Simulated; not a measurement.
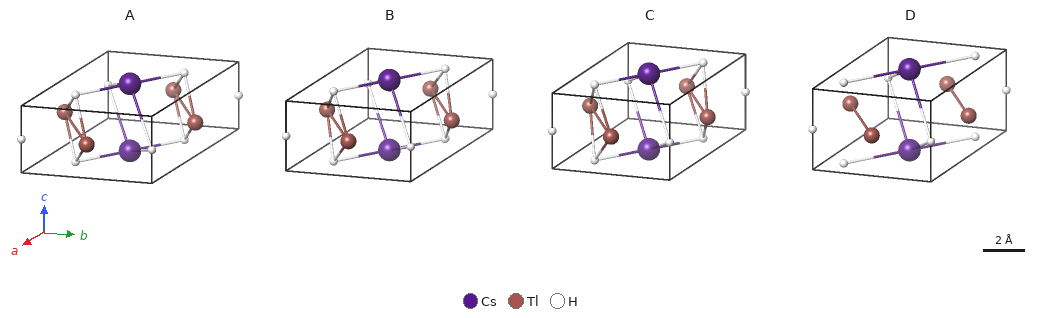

4 geometries from one relaxation of a crystal of CsTl2H3 (built on the CeAl2Cu3-65 type type), in shuffled order. A ball-and-stick model of the cell of the calculation, seen from a free direction.

Computed with an electronic-structure code, DFT, PBEsol, plane waves, PAW. (plane-wave cutoff 420 eV; k-point mesh 4 × 4 × 4; occupations fermi dirac; smearing width 0.03 eV; no spin polarisation; cell and atoms relaxed; force threshold 0.01 eV/Å; at most 120 steps)

Q: Order the frames from highest to lowest energy.

A: D, C, B, A. They are steps 0, 3, 5, 15, at +0.518 eV per cell of the calculation, +73.1 meV per cell of the calculation, +24.6 meV per cell of the calculation relative to the last. Over 10 accepted moves (15 points after the start) the energy falls by 0.518 eV per cell of the calculation. Largest force component: 0.48 eV/Å at the start, 0.0012 eV/Å at the end. Pressure: −2.43 GPa at the start and 0.01 GPa at the end. The line search rejected the trial steps at points 7, 10, 11 of the run, counted from 0. At 2 points the geometry stayed and the basis and grid were re-selected for the new cell (energy shift of 3.4 meV per cell of the calculation at most each time). The largest moves relative to the cell, 1.00 Å, are those of H atoms. Tl and Cs stay in place. The volume changes by −4.9 %, with a = b 5.874 → 6.435 Å (+9.5 %), c 4.714 → 3.910 Å (−17.0 %), γ 118.2° → 122.7°. Among the contacts that change: Cs–H 3.424 → 4.178 Å, Cs–H 3.418 → 2.830 Å, H–Tl 2.938 → 2.490 Å, Cs–H 3.827 → 3.652 Å. The space group stays Cmmm (No. 65).

Timing: the PBEsol relaxation behind this (6 atoms in its input) took 21 s of wall time on 2 threads of AMD EPYC 7R13 (Zen 3), with a peak memory of 0.65 GiB. Command: `dft run input.yaml --threads 2 --pin off --max-ram 20275MiB --backend cpu --events-out ev --progress --plain --runs-dir out`. The host was shared with other jobs. The program was a development build.
